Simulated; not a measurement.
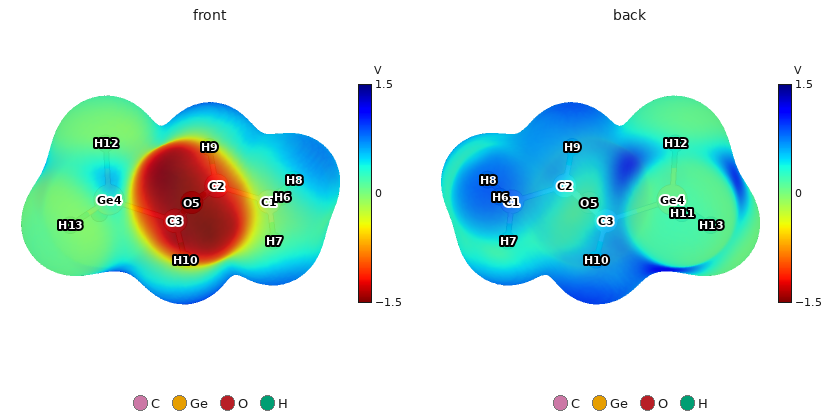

*C3H8GeO. The electrostatic potential painted on the density surface at 0.002 e/bohr³, seen from the front and from behind; the colour scale runs from red (negative) to blue (positive).*

Geometry: PBE0-D3(BJ)/def2-SVP.

The calculation used isolated molecule in a Gaussian basis; Kohn-Sham density functional theory, functional PBE0.

| atom | x (Å) | y (Å) | z (Å) |
| --- | --- | --- | --- |
| C | -1.7637 | 0.4382 | 2.7902 |
| C | -1.0829 | -0.7972 | 2.2836 |
| C | -1.7162 | -1.6944 | 1.3052 |
| Ge | -1.2507 | -3.5898 | 1.1910 |
| O | -0.6803 | -0.7915 | 0.9325 |
| H | -2.2981 | 0.2314 | 3.7302 |
| H | -2.4838 | 0.8146 | 2.0495 |
| H | -1.0268 | 1.2320 | 2.9874 |
| H | -0.3421 | -1.2386 | 2.9680 |
| H | -2.7151 | -1.4013 | 0.9470 |
| H | -2.3368 | -4.4491 | 1.8669 |
| H | 0.0974 | -3.7971 | 1.9020 |
| H | -1.1249 | -4.0037 | -0.2852 |

Where is the surface potential most negative and most positive?

The most negative region (about −1.4 V) lies over O5, the most positive (about +1.1 V) over Ge4. O5 is a likely acceptor of a hydrogen bond.

The run behind this (13 atoms in its input) took 6.9 s on 2 threads of Intel Xeon Platinum 8375C (Ice Lake). Command: `dft run input.yaml --threads 2 --pin off --max-ram 5220MiB --events-out events.jsonl --progress --plain --runs-dir runs`. The host was shared, and the program was a development build.
